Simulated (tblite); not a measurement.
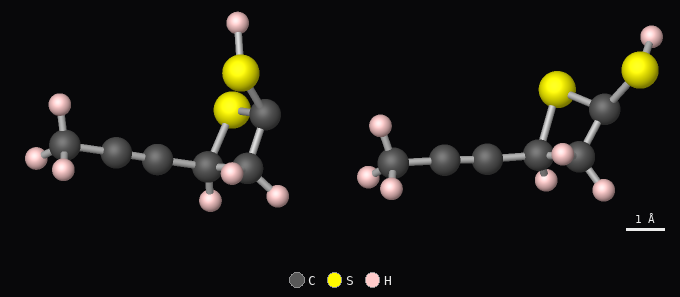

Two geometries of C6H7S2 (multiplicity 2), drawn at one scale. One is the start of a relaxation, the other its converged end. A ball-and-stick model, seen at a tilt.

Computed with tblite, GFN2-xTB geometry optimisation, gas phase. 

Q: Which of the two is the end point?

A: The right one is the relaxed one. An H atom moves most after the best rigid fit: 2.13 Å. Largest moves by element: H 2.13 Å, S 1.59 Å, C 0.58 Å. Some distances before and after: C–S 1.817 → 1.739 Å, H–S 1.399 → 1.335 Å, C–C 1.481 → 1.538 Å, C–S 1.815 → 1.868 Å. Bond angles that change, for instance: C–S–H 111.5° → 95.1°, C–C–S 109.9° → 124.0°, S–C–S 114.1° → 126.0°. After 108 geometry steps the energy has fallen by 18.4 kcal/mol. Cost: 1.3 s on 1 thread of Arm Neoverse N1, with other jobs on the host.
